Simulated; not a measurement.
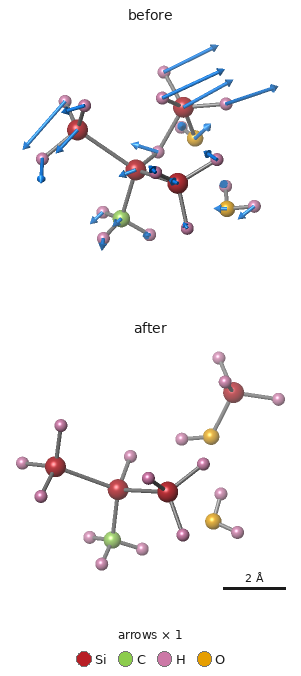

The structure of CH16O2Si4 (started from a transition state, displaced along its imaginary mode) before (top) and after (bottom) a relaxation, at one scale. The blue arrows give the displacements, at their true length.

A ball-and-stick model, seen at a tilt.

Computed with an electronic-structure code, RKS PBE0-D4/def2-TZVP. Set-up: force threshold 0.005 eV/Å; at most 200 steps.

Describe what moved and what it gained.

Answer. The atom that moves furthest after the best rigid fit is an H atom (2.27 Å). By element the largest moves are H 2.27 Å, Si 1.90 Å, O 0.94 Å, C 0.41 Å. Among the contacts that change: Si–Si 2.681 → 5.014 Å, H–Si 1.715 → 3.926 Å, O–Si 1.828 → 1.655 Å, H–Si 1.577 → 1.504 Å. Bonds break, among them: H–Si (1.72 → 3.93 Å). Among the angles between lasting bonds that change: O–Si–H 155.0° → 111.2°, O–Si–H 93.7° → 111.1°, C–Si–H 92.2° → 109.2°. Among other motions, groups turn about O–Si by about 55°, Si–Si by about 40°. After 87 accepted moves (90 points after the start) the energy has fallen by 47.6 kcal/mol. The largest force component goes from 1.3 to 0.0035 eV/Å. The line search rejected the trial steps at points 8, 33, 78 of the run, counted from 0.

The PBE0-D4/def2-TZVP run behind this (23 atoms in its input) took 3.2 min of wall time on one NVIDIA H100 GPU, with 4 threads of AMD EPYC 7R13. Launch command: `dft run in.yaml --threads 4 --pin off --events-out ev --progress --plain --max-ram 66560MiB --backend cuda --devices 0, --max-vram 37GiB`. The host and GPU were shared, and the program was a development build.
